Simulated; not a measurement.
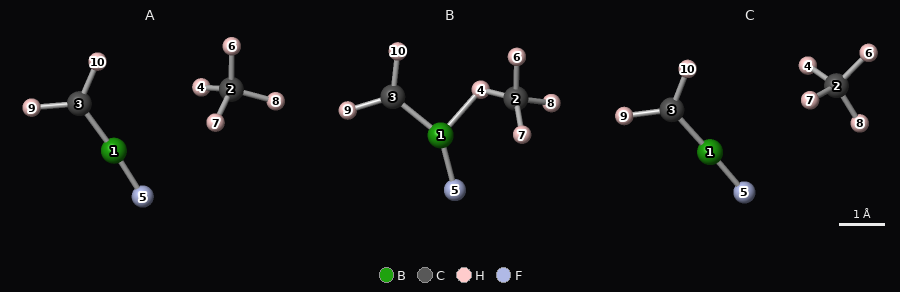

3 geometries from one relaxation of C$_{2}$H$_{6}$BF (started from a transition state, displaced along its imaginary mode), in shuffled order. Style: ball-and-stick. Shown at a tilt.

Method: RKS PBE0-D4/def2-TZVP. Settings: force threshold 0.005 eV/Å; at most 200 steps.

Put them in the order of the run, from the start to the converged end.

B, A, C. They are steps 0, 8, 49, at +0.757 eV, +0.026 eV relative to the last. Over 38 accepted moves (49 points after the start) the energy falls by 0.757 eV. Largest force component: 4 eV/Å at the start, 0.0018 eV/Å at the end. The line search rejected the trial steps at points 6, 11, 15, 17, 19, 25, 31, 33 and more of the run, counted from 0. The forces were under the threshold at step 20 (counted from 0), but the run went on from there. The largest move after the best rigid fit is that of H6, 1.18 Å. By element the largest moves are H 1.18 Å, B 0.84 Å, C 0.56 Å, F 0.43 Å. Among the contacts that change: B1–H4 1.415 → 2.949 Å, B1–C2 1.912 → 3.287 Å, B1–F5 1.342 → 1.282 Å, C2–H4 1.030 → 1.091 Å. Bonds break, among them: B1–H4 (1.42 → 2.95 Å). Bond angles that change, for instance: C3–B1–F5 143.2° → 178.4°, H4–C2–H7 130.1° → 110.0°, H4–C2–H6 98.9° → 109.0°.

Time and hardware: a run of the PBE0-D4/def2-TZVP calculation behind this (10 atoms in its input) needed 76 s (wall time) on 4 threads of Arm Neoverse V1. The command was `dft run in.yaml --threads 4 --pin off --events-out ev --progress --plain --max-ram 9574MiB`. The host was shared, so the time is rough. The program was a development build.
